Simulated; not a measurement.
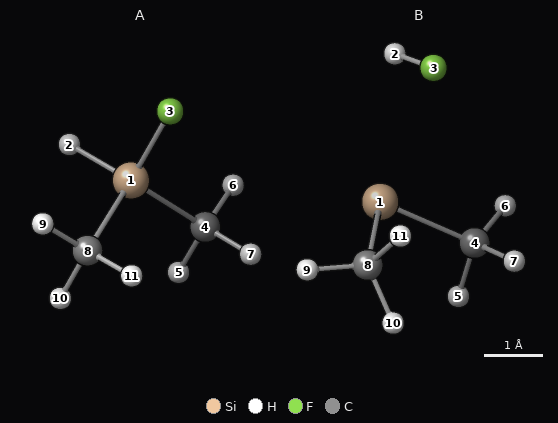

Two geometries of C2H7FSi, drawn at one scale. One is the start of a relaxation, the other its converged end. The picture is a ball-and-stick view, seen from a free direction.

All numbers below come from RKS LDA/6-31G* in the program. (no spin polarisation; force threshold 0.03 eV/Å; at most 50 steps)

Q: Which of the two is the end point?

A: Structure A is the relaxed one. The run was meant to prepare an end point of a later path (reaction) calculation, from a guessed geometry; whether the relaxed structure still is that end point isn't judged here. The energy falls by 3.885 eV in 16 geometry steps. The largest force component goes from 0.62 to 0.027 eV/Å. H2 moves most after the best rigid fit: 2.01 Å. Largest moves by element: H 2.01 Å, Si 0.81 Å, F 0.81 Å, C 0.33 Å. Near-neighbour distances that change, for instance: H2–F3 0.942 → 2.512 Å, Si1–F3 2.783 → 1.618 Å, Si1–H2 2.653 → 1.507 Å, Si1–C4 1.890 → 1.856 Å. New bonds form, among them: Si1–F3 (2.78 → 1.62 Å), Si1–H2 (2.65 → 1.51 Å). Bonds break, among them: H2–F3 (0.94 → 2.51 Å). Bond angles that change, for instance: C4–Si1–C8 98.2° → 111.1°, Si1–C8–H11 105.8° → 111.1°, Si1–C4–H5 104.8° → 109.9°. Among other motions, groups turn about Si1–C8 by about 25°. The run took 20 s on 2 threads of Intel(R) Xeon(R) Platinum 8488C (Sapphire Rapids), with other jobs on the host, peak memory 0.14 GiB.

Limits of the set-up: the start holds two separate molecules, 2.7 Å apart at their closest, whose relative position is a soft coordinate and is computed without a dispersion correction.
